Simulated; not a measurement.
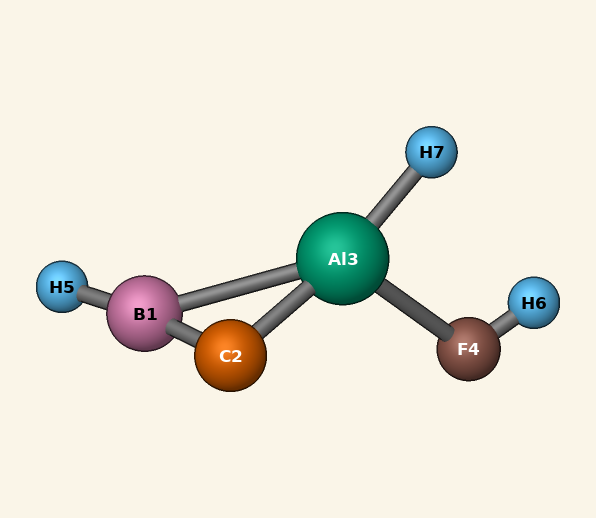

The questions are on Mulliken charges. The computed structure is the end point of a PBE0-D4/def2-TZVP optimisation. No frequency run is at hand to confirm it as a minimum. Properties computed with RKS PBE0-D4/def2-TZVP.

### Which atom carries the highest charge (most positive or least negative)?

H6 (0.43 e).

### And the lowest?

F4 (−0.28 e).

List the Mulliken charges.

```csv
atom,value (e)
B1,−0.27
C2,−0.13
Al3,0.29
F4,−0.28
H5,0.05
H6,0.43
H7,−0.08
```

Mulliken values depend strongly on the basis set and can even reverse the polarity of a bond.

Cost: the PBE0-D4/def2-TZVP run behind this (7 atoms in its input) took 19 s of wall time on 2 threads of Arm Neoverse V2. The host was shared, and the program was a development build.
